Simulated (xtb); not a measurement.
## Frequency calculation, with input and output: WNH₂O₃ (charge −1) (part 1 of 2)

The run: frequency calculation of WNH₂O₃, charge −1. Method and program: GFN2-xTB (xtb 6.7.1).

The geometry was optimised with GFN2-xTB.

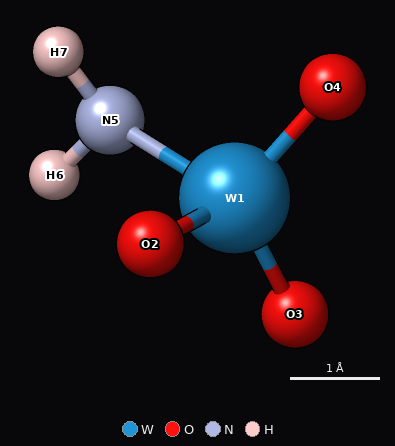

*The structure (ball-and-stick view, seen at a tilt; atoms are numbered from 1 in the order of the input). Sticks mark near contacts.*

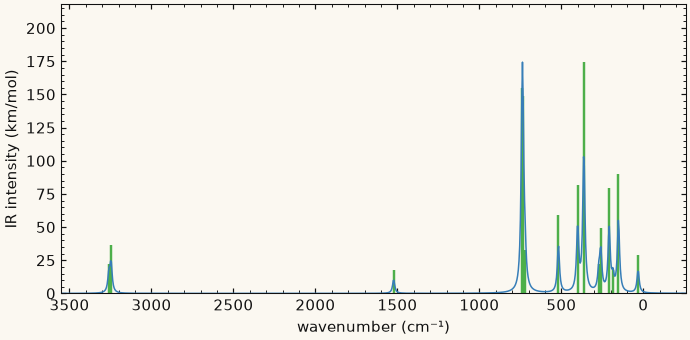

*Harmonic infrared spectrum, unscaled: sticks (degenerate modes added up, dark ones marked on the axis) with a Lorentzian envelope of 16 cm⁻¹ full width, scaled to the tallest stick.*

15 modes from 32 to 3260 cm⁻¹, none imaginary. The strongest line is at 363 cm⁻¹ (174 km/mol). All modes, in cm⁻¹ (km/mol): 32 (29), 152 (90), 185 (17.9), 208 (80), 259 (50), 271 (22), 363 (174), 400 (82), 518 (59), 722 (33), 735 (149), 739 (155), 1523 (17.5), 3246 (37), 3260 (22).

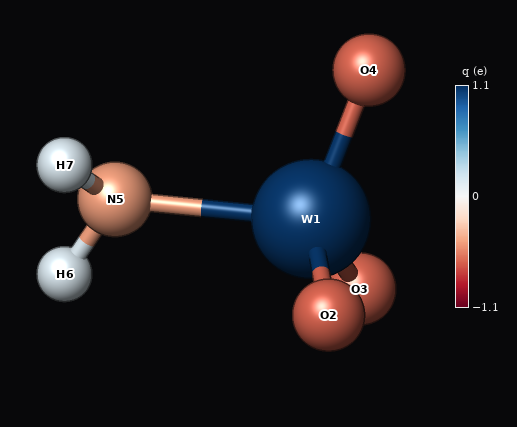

*Mulliken charges, as the colour of each atom (ball-and-stick view, seen at a tilt; atoms are numbered from 1 in the order of the input).*

By element: W +1.07, O −0.64 to −0.63, N −0.45 and H +0.15 e.

The input that produced these results follows, with the program's output.

### Input (coord)
```
$coord
      0.768513820363      1.373963173432      0.400867602817  w
      0.497375916002      0.986342550748      3.620904227395  o
      3.841019526392      1.142415031381     -0.640503772681  o
     -0.865645743169      3.971127170072     -0.679186466452  o
     -1.093811275456     -1.810244243824     -1.098630077074  n
     -0.204411674901     -3.530783188512     -0.993315640148  h
     -2.943078363753     -2.132820493298     -0.610135873858  h
$end
```

### File xcontrol
```
$chrg -1
$spin 0
$hess
   step=0.005
$end
```

Command:
```bash
xtb coord --input xcontrol --gfn 2 --hess > xtb.out
```

### What the program printed
```
* xtb version 6.7.1
   ID    Z sym.   atoms
    1   74 w      1
    2    8 o      2-4
    3    7 n      5
    4    1 h      6, 7

           -------------------------------------------------
          |                Calculation Setup                |
           -------------------------------------------------

          program call               : xtb coord --input xcontrol --gfn 2 --hess
          coordinate file            : coord
          omp threads                :                     1

           -------------------------------------------------
          |                 G F N 2 - x T B                 |
           -------------------------------------------------

      * Hamiltonian:
        H0-scaling (s, p, d)           1.850000    2.230000    2.230000
        zeta-weighting                 0.500000
      * Dispersion:
        s8                             2.700000
        a1                             0.520000
        a2                             5.000000
        s9                             5.000000
      * Repulsion:
        kExp                           1.500000    1.000000
        rExp                           1.000000
      * Coulomb:
        alpha                          2.000000
        third order                    shell-resolved
        anisotropic                    true
        a3                             3.000000
        a5                             4.000000
        cn-shift                       1.200000
        cn-exp                         4.000000
        max-rad                        5.000000

          ...................................................
          :                      SETUP                      :
          :.................................................:
          :  # basis functions                  28          :
          :  # atomic orbitals                  27          :
          :  # shells                           13          :
          :  # electrons                        32          :
          :  max. iterations                   250          :
          :  Hamiltonian                  GFN2-xTB          :
          :  restarted?                      false          :
          :  GBSA solvation                  false          :
          :  PC potential                    false          :
          :  electronic temp.          300.0000000     K    :
          :  accuracy                    1.0000000          :
          :  -> integral cutoff          0.2500000E+02      :
          :  -> integral neglect         0.1000000E-07      :
          :  -> SCF convergence          0.1000000E-05 Eh   :
          :  -> wf. convergence          0.1000000E-03 e    :
          :  Broyden damping             0.4000000          :
          :  net charge                         -1          :
          :  unpaired electrons                  0          :
          ...................................................

 iter      E             dE          RMSdq      gap      omega  full diag
   1     -5.5453680 -0.554537E+01  0.288E+01    0.66       0.0  T
   2    -10.7668310 -0.522146E+01  0.325E+01    8.12       1.0  T
   3    -14.7023720 -0.393554E+01  0.218E+01    8.28       1.0  T
   4    -18.5189388 -0.381657E+01  0.834E+00    4.61       1.0  T
   5    -18.8436980 -0.324759E+00  0.600E+00    4.26       1.0  T
   6    -17.7254680  0.111823E+01  0.122E+01    6.65       1.0  T
   7    -18.7440222 -0.101855E+01  0.107E+01    4.04       1.0  T
   8    -18.9257941 -0.181772E+00  0.410E+00    4.51       1.0  T
   9    -18.9326895 -0.689544E-02  0.184E+00    4.79       1.0  T
  10    -18.8584170  0.742725E-01  0.382E+00    5.12       1.0  T
  11    -18.8804076 -0.219905E-01  0.319E+00    5.11       1.0  T
  12    -18.9294915 -0.490840E-01  0.168E+00    4.89       1.0  T
  13    -18.9456854 -0.161939E-01  0.117E+00    4.63       1.0  T
  14    -18.9488200 -0.313460E-02  0.610E-01    4.72       1.0  T
  15    -18.9433223  0.549772E-02  0.104E+00    4.63       1.0  T
  16    -18.9476143 -0.429201E-02  0.557E-01    4.82       1.0  T
  17    -18.9489034 -0.128905E-02  0.318E-01    4.79       1.0  T
  18    -18.9494558 -0.552435E-03  0.101E-01    4.77       1.0  T
  19    -18.9495202 -0.643700E-04  0.654E-03    4.76       5.8  T
  20    -18.9495202 -0.384111E-07  0.463E-03    4.76       8.2  T
  21    -18.9495203 -0.964991E-07  0.894E-04    4.76      42.3  T
  22    -18.9495203 -0.366149E-08  0.303E-04    4.76     124.9  T

   *** convergence criteria satisfied after 22 iterations ***

         #    Occupation            Energy/Eh            Energy/eV
      -------------------------------------------------------------
         1        2.0000           -0.5170406             -14.0694
       ...           ...                  ...                  ...
        10        2.0000           -0.2329968              -6.3402
        11        2.0000           -0.2241925              -6.1006
        12        2.0000           -0.2190759              -5.9614
        13        2.0000           -0.2090253              -5.6879
        14        2.0000           -0.2016362              -5.4868
        15        2.0000           -0.2008532              -5.4655
        16        2.0000           -0.1935661              -5.2672 (HOMO)
        17                         -0.0187905              -0.5113 (LUMO)
        18                         -0.0152247              -0.4143
        19                          0.0109646               0.2984
        20                          0.0928091               2.5255
        21                          0.0956851               2.6037
       ...                                ...                  ...
        27                          0.7426476              20.2085
      -------------------------------------------------------------
                  HL-Gap            0.1747756 Eh            4.7559 eV
             Fermi-level           -0.1061783 Eh           -2.8893 eV

 SCC (total)                   0 d,  0 h,  0 min,  0.009 sec
 SCC setup                      ...        0 min,  0.000 sec (  0.998%)
 Dispersion                     ...        0 min,  0.000 sec (  0.380%)
 classical contributions        ...        0 min,  0.000 sec (  0.155%)
 integral evaluation            ...        0 min,  0.001 sec ( 11.024%)
 iterations                     ...        0 min,  0.006 sec ( 66.531%)
 molecular gradient             ...        0 min,  0.002 sec ( 19.668%)
 printout                       ...        0 min,  0.000 sec (  1.001%)

         :::::::::::::::::::::::::::::::::::::::::::::::::::::
         ::                     SUMMARY                     ::
         :::::::::::::::::::::::::::::::::::::::::::::::::::::
         :: total energy             -18.865508688851 Eh    ::
         :: gradient norm              0.000084810073 Eh/a0 ::
         :: HOMO-LUMO gap              4.755886505816 eV    ::
         ::.................................................::
         :: SCC energy               -18.949518121429 Eh    ::
         :: -> isotropic ES            0.197337066059 Eh    ::
         :: -> anisotropic ES          0.006267231557 Eh    ::
         :: -> anisotropic XC          0.001820059045 Eh    ::
         :: -> dispersion             -0.004977852938 Eh    ::
         :: repulsion energy           0.084009432579 Eh    ::
         :: add. restraining           0.000000000000 Eh    ::
         :: total charge              -1.000000000000 e     ::
         :::::::::::::::::::::::::::::::::::::::::::::::::::::

           -------------------------------------------------
          |                Numerical Hessian                |
           -------------------------------------------------
step length          :   0.00500
SCC accuracy         :   0.30000
Hessian scale factor :   1.00000
frozen atoms in %    :   0.00000    0
RMS gradient         :   0.00008
estimated CPU  time      0.00 min

writing file <hessian>.

 projected vibrational frequencies (cm⁻¹)
eigval :       -0.00    -0.00    -0.00    -0.00     0.00     0.00
eigval :       31.78   151.57   184.92   208.28   259.48   271.46
eigval :      362.68   400.44   517.89   721.72   735.13   739.17
eigval :     1522.76  3246.44  3259.56
           -------------------------------------------------
          |                Property Printout                |
           -------------------------------------------------

    * Orbital Energies and Occupations
```

Run time: the xtb run behind this (7 atoms in its input) took 0.27 s on one thread of Intel Xeon Platinum 8259CL (Skylake/Cascade Lake). The host was shared with other jobs.
